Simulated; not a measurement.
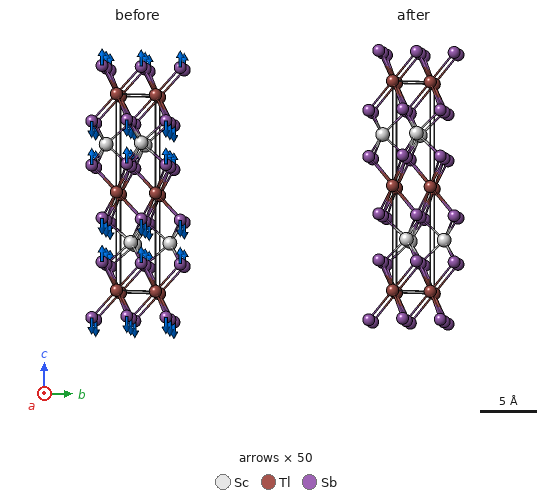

The structure of solid ScTlSb₂ (built on the MAX phase (211)_194 type) before (left) and after (right) a relaxation, at one scale. The blue arrows give the displacements (the part carried along by the change of the cell is left out), 50 times their true length.

The picture is a ball-and-stick view of the cell of the calculation, seen from a free direction.

Case: MAX phase (211) type (P6_3/mmc, No. 194).

These are results of DFT PBE, scalar-relativistic, plane waves, PAW, not measurements. Settings: plane-wave cutoff 420 eV; k-point mesh 12 × 12 × 2; occupations gaussian; smearing width 0.1 eV; no spin polarisation; cell and atoms relaxed; force threshold 0.01 eV/Å; at most 80 steps.

> What changed between the two?

The largest moves relative to the cell, 0.031 Å, are those of Sb atoms. Tl and Sc stay in place. Cell: a = b 3.872 → 3.734 Å (−3.6 %), c 17.721 → 18.896 Å (+6.6 %). Volume −0.9 %. Near-neighbour distances that change, for instance: Sb–Tl 3.314 → 3.408 Å, Sb–Sc 2.989 → 2.998 Å. Among the angles between lasting bonds that change: Tl–Sb–Tl 71.5° → 66.4°, Sb–Tl–Sb 71.5° → 66.4°, Sb–Tl–Sb 108.5° → 113.6°. The space group stays P6_3/mmc (No. 194). Over 3 accepted moves (5 points after the start) the energy falls by 9.8 meV per atom. The largest force component goes from 0.031 to 0.0032 eV/Å. The pressure goes from −0.01 to −0.01 GPa. The line search rejected the trial step at point 3 of the run. At 1 point the geometry stayed and the basis and grid were re-selected for the new cell (energy shift of 0.1 meV per atom at most each time).

The PBE cell relaxation behind this (8 atoms in its input) took 2.7 min of wall time on one thread of Arm Neoverse V2, with a peak memory of 0.74 GiB. Command: `dft run input.yaml --threads 1 --pin off --max-ram 2560MiB --backend cpu --events-out ev --progress --plain --runs-dir out`. The host was shared, so the time is rough. The program was a development build.
